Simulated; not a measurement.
# Single-point calculation of P2 (charge +1)

- system: P2, charge +1, multiplicity 2
- method: UKS wB97M-V/def2-TZVPP

The geometry comes from this level: PBE0-D4/def2-TZVPP.

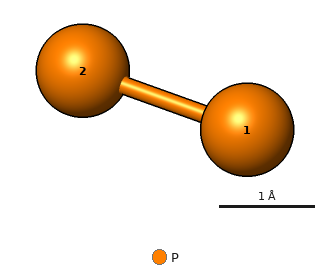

The input geometry (ball-and-stick view, seen at an oblique angle; atoms are numbered from 1 in the order of the input). Bond lengths as drawn: P–P 1.97 Å.

The input
```yaml
crystal:
  periodic: [false, false, false]
  atoms:
    - { symbol: P, position_ang: [0.0, 0.0, -0.02228773] }
    - { symbol: P, position_ang: [0.0, 0.0, 1.94323773] }
magnetization:
  spin_polarized: true
  initial_magnetization: 1
total_charge: 1
basis:
  gaussian: { orbitals: def2-TZVPP }
hamiltonian:
  xc: { name: wB97M-V }
```

Launch command:
```bash
dft run input.yaml --threads 2 --pin off --max-ram 5120MiB --backend cpu --events-out ev --progress --plain --runs-dir out
```

Output
```
Engine: dft, aarch64-unknown-linux-gnu
Functional definition: wB97M-V
  parameter omega = 0.3/bohr
  parameter cx = 0.15
  parameter cx01 = 1.007
  parameter cx10 = 0.259
  parameter css00 = 0.443
  parameter css04 = -1.437
  parameter css10 = -4.535
  parameter css20 = -3.390
  parameter css43 = 4.278
  parameter cos00 = 1.000
  parameter cos10 = 1.358
  parameter cos20 = 2.924
  parameter cos21 = -8.812
  parameter cos60 = -1.390
  parameter cos61 = 9.142
  parameter b = 6.0
  parameter c = 0.01
  gx(w, u) = 1 - cx + cx01*u + cx10*w
  gss(w, u) = css00 + css04*u^4 + css10*w + css20*w^2 + css43*w^4*u^3
  gos(w, u) = cos00 + cos10*w + (cos20 + cos21*u)*w^2 + (cos60 + cos61*u)*w^6
  exchange = spin_sum(e_x_unif_sr(omega)*gx(b97_w, b97_u_x)) + cx*exact_x_sr(omega) + exact_x_lr(omega)
  correlation = spin_sum(e_c_pw_mod_same_spin*gss(b97_w, b97_u_same))
      + integral(e_c_pw_mod_opposite_spin*gos(b97_w_opposite, b97_u_opposite)) + vv10(b, c)
574 factors; their error is unknown
90 factors; integrals over basis functions are off by at most 1.1e-4 eV
mean field evaluation 1: about -18564.6222 eV, gradient 1.4e1 eV
mean field evaluation 2: about -18565.3080 eV, gradient 9.1e0 eV
mean field evaluation 4: about -18565.5579 eV, gradient 1.4e-1 eV
mean field evaluation 8: about -18565.5520 eV, gradient 8.9e-3 eV
mean field evaluation 16: about -18565.6124 eV, gradient 6.2e-1 eV
mean field evaluation 32: about -18565.9010 eV, gradient 1.5e0 eV
mean field -18566.24169522 eV, -682.2967976485 hartree, gradient 1.7e-5 eV, S^2 0.751655; 5 other end points of the search recorded, 0 dependent functions left out
reference -18566.24172672 eV, -682.2967988063 hartree; 15, 14 occupied and 69, 70 virtual orbitals, 574 factors
Total energy: -18566.24172672 eV, -682.2967988063 hartree
```

Key numbers

```tsv
quantity	value
outcome	converged
total energy	−18566.2417 eV
⟨S²⟩	0.752
SCF solution under orbital rotations	stable
hardware	2 threads of Arm Neoverse V1, 112 GiB of memory available, shared host
wall time	18 s (CPU time 35 s)
peak memory	0.24 GiB
```
